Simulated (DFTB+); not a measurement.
# Polarizability calculation of C3H7NO (charge +1)

- system: C3H7NO, charge +1, multiplicity 2
- method: DFTB2, U-SCC (DFTB+ 25.1)

The geometry comes from this level: GFN2-xTB.

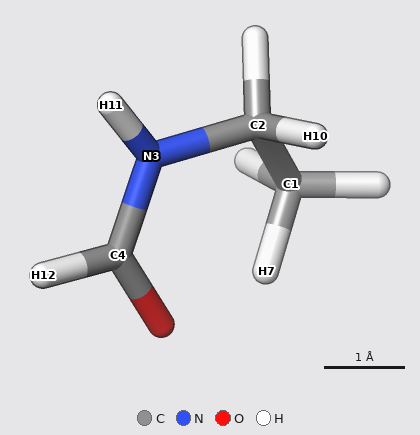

Figure 1. The structure as given in the input (stick view, seen at a tilt; atoms are numbered from 1 in the order of the input). Bond lengths as drawn: C–C 1.50 Å, C–H 1.09 to 1.14 Å, C–N 1.32 to 1.46 Å, C–O 1.22 Å and H–N 1.01 Å.

The input (dftb_in.hsd)
```
# DFTB2 finite-field polarizability
Geometry = xyzFormat {
  <<< "input.xyz"
}

Hamiltonian = DFTB {
  SCC = Yes
  SlaterKosterFiles = Type2FileNames {
    Prefix = "slakos/"
    Separator = ""
    Suffix = ".spl"
    LowerCaseTypeName = Yes
  }
  MaxAngularMomentum {
    C = "p"
    N = "p"
    O = "p"
    H = "s"
  }
  Charge = 1
  SCCTolerance = 1e-09
  Filling = Fermi {
    Temperature [K] = 300
  }
  SpinPolarisation = Colinear {
    UnpairedElectrons = 1
  }
  SpinConstants {
    ShellResolvedSpin = No
    C = -0.023
    N = -0.026
    O = -0.028
    H = -0.072
  }
}

Analysis {
  Polarisability {
    Static = Yes
  }
}

Options {
  WriteResultsTag = Yes
}

InputVersion = 25.1
```

File input.xyz
```
12

C     -0.893860     0.518450     0.880160
C      0.551240     0.137140     0.759740
N      0.797350    -0.666150    -0.431910
C      0.107370    -0.451180    -1.537270
O     -0.888400     0.242920    -1.643940
H     -1.059580     1.374500     1.529740
H     -1.231310     0.822670    -0.167150
H     -1.546630    -0.318270     1.128140
H      0.846830    -0.471160     1.626590
H      1.202180     1.021100     0.746630
H      1.630290    -1.241040    -0.452400
H      0.484530    -0.968960    -2.438330
```

Hardware: 1 thread of Intel Xeon (Granite Rapids), 128 GiB of memory available, shared host.

Run as:
```bash
dftb+ > dftb.out
```

What the program printed
```
|  DFTB+ development version (commit: a23bfb2)

Reading input file 'dftb_in.hsd'
Parser version: 14

--------------------------------------------------------------------------------
Reading SK-files:
./slakos/cc.spl
./slakos/cn.spl
./slakos/co.spl
./slakos/ch.spl
./slakos/nn.spl
./slakos/no.spl
./slakos/nh.spl
./slakos/oo.spl
./slakos/oh.spl
./slakos/hh.spl
Done.

Processed input in HSD format written to 'dftb_pin.hsd'

Starting initialization...
--------------------------------------------------------------------------------
WARNING!
-> Dipole printed for a charged system : origin dependent quantity
OpenMP threads:              1
Chosen random seed:          1142083412
Current stacksize:           unlimited
Mode:                        Static calculation
Self consistent charges:     Yes
SCC-tolerance:                 0.100000E-08
Max. scc iterations:                    100
Shell resolved Hubbard:      No
Spin polarisation:           Yes
Nr. of up electrons:            15.000000
Nr. of down electrons:          14.000000
Periodic boundaries:         No
Electronic solver:           Relatively robust
Mixer:                       Broyden mixer
Mixing parameter:                  0.200000
Nr. of chrg. vec. in memory:            100
Max. SCC-cycles:                        100
Electronic temperature:              0.950045E-03 H      0.258520E-01 eV
Initial charges:             Set automatically (system chrg:   0.100E+01)
Included shells:             C:  s, p
                             N:  s, p
                             O:  s, p
                             H:  s
Spin coupling constants:     C   1(s)-1(s):  -0.230000E-01
                             C   1(s)-2(p):  -0.230000E-01
                             C   2(p)-1(s):  -0.230000E-01
                             C   2(p)-2(p):  -0.230000E-01
                             N   1(s)-1(s):  -0.260000E-01
                             N   1(s)-2(p):  -0.260000E-01
                             N   2(p)-1(s):  -0.260000E-01
                             N   2(p)-2(p):  -0.260000E-01
                             O   1(s)-1(s):  -0.280000E-01
                             O   1(s)-2(p):  -0.280000E-01
                             O   2(p)-1(s):  -0.280000E-01
                             O   2(p)-2(p):  -0.280000E-01
                             H   1(s)-1(s):  -0.720000E-01
Extra options:
                             Mulliken analysis

--------------------------------------------------------------------------------

***  Geometry step: 0

 iSCC Total electronic   Diff electronic      SCC error
    1   -0.13522010E+02    0.00000000E+00    0.58673401E+00
    2   -0.13385109E+02   -0.13522010E+02    0.90996750E+00
    3   -0.13552578E+02    0.13690070E+00    0.39455637E+00
    4   -0.13580677E+02   -0.16746896E+00    0.74837493E-01
    5   -0.13582028E+02   -0.28098998E-01    0.53372274E-01
    6   -0.13582223E+02   -0.13505595E-02    0.22384734E-01
    7   -0.13582277E+02   -0.19557583E-03    0.54235826E-02
    8   -0.13582276E+02   -0.53960023E-04    0.35813017E-02
    9   -0.13582285E+02    0.83059474E-06    0.84833798E-03
   10   -0.13582285E+02   -0.81919783E-05    0.30692923E-03
   11   -0.13582285E+02   -0.24853921E-06    0.22157241E-03
   12   -0.13582285E+02    0.35471199E-08    0.12668896E-03
   13   -0.13582285E+02   -0.18614086E-07    0.29671944E-04
   14   -0.13582285E+02   -0.40849404E-08    0.19732157E-04
   15   -0.13582285E+02   -0.18004975E-09    0.30157263E-05
   16   -0.13582285E+02   -0.26036062E-10    0.25208185E-06
   17   -0.13582285E+02   -0.20587976E-11    0.15436748E-06
   18   -0.13582285E+02   -0.17763568E-14    0.72090989E-07
   19   -0.13582285E+02   -0.88817842E-14    0.44103521E-08
   20   -0.13582285E+02    0.00000000E+00    0.31406434E-08
   21   -0.13582285E+02   -0.17763568E-14    0.81445717E-09

Total Energy:                      -13.1323603583 H         -357.3497 eV
Extrapolated to 0K:                -13.1323603584 H         -357.3497 eV
Total Mermin free energy:          -13.1323603585 H         -357.3497 eV
Force related energy:              -13.1323603585 H         -357.3497 eV

 Perturbation calculation with respect to applied electric field

 Non-metallic system
 Polarisabilty for field along x
 Static response calculation
 SCC Iter  Error
 1         0.103523876191E+02
 2         0.276673771413E+02
 3         0.786496317694E+01
 4         0.201324302372E+01
 5         0.195844481463E+00
 6         0.831180473034E-01
 7         0.196938249024E-01
 8         0.867032579542E-02
 9         0.651026060809E-02
 10        0.813013030749E-03
 11        0.870199983846E-04
 12        0.696399214712E-04
 13        0.242528163363E-04
 14        0.484701519055E-05
 Polarisabilty for field along y
 Static response calculation
 SCC Iter  Error
 1         0.378026469989E+01
 2         0.884060269419E+01
 3         0.326899424757E+01
 4         0.876283517239E+00
 5         0.229202747143E+00
 6         0.261016077890E-01
 7         0.105675326764E-01
 8         0.610632155837E-02
 9         0.220377356466E-02
 10        0.976112398066E-03
 11        0.840034747001E-04
 12        0.286352333921E-04
 13        0.200702415012E-04
 14        0.420874790774E-05
 Polarisabilty for field along z
 Static response calculation
 SCC Iter  Error
 1         0.195548800277E+02
 2         0.549864752161E+02
 3         0.148320894093E+02
 4         0.120799883928E+01
 5         0.281616147538E+00
 6         0.136512048237E+00
 7         0.363572422693E-01
 8         0.128835232577E-01
 9         0.876307115466E-02
 10        0.129101645130E-02
 11        0.161247838882E-03
 12        0.127057310035E-03
 13        0.402365376542E-04
 14        0.492050793710E-05

 Electric field polarisability (a.u.)

 Static polarisability:
  0.346655107694E+02 -0.111255920054E+02 -0.557349195645E+00
 -0.111255932811E+02  0.253636590869E+02  0.103661156123E+02
 -0.557335911553E+00  0.103661151610E+02  0.579097549969E+02

--------------------------------------------------------------------------------
--------------------------------------------------------------------------------
SCC                                    +       0.02 ( 73.0%)       0.02 ( 73.9%)
--------------------------------------------------------------------------------
Missing                                +       0.01 ( 27.0%)       0.01 ( 26.1%)
Total                                  =       0.02 (100.0%)       0.02 (100.0%)
--------------------------------------------------------------------------------
```

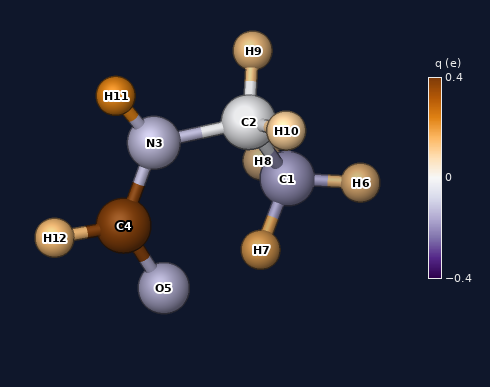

Figure 2. Mulliken charges, as the colour of each atom (ball-and-stick view, seen at a tilt; atoms are numbered from 1 in the order of the input). By element: C −0.16 to +0.38, N −0.13, O −0.14 and H +0.11 to +0.24 e.

Results in brief

| quantity | value |
| --- | --- |
| outcome | converged |
| total energy | −13.132360 hartree |
| basis functions | 27 |
| peak memory | 0.068 GiB |

The DFTB+ run behind this (12 atoms in its input) took 0.08 s on one thread of Intel Xeon 6975P-C (Granite Rapids). The machine was shared with other jobs.
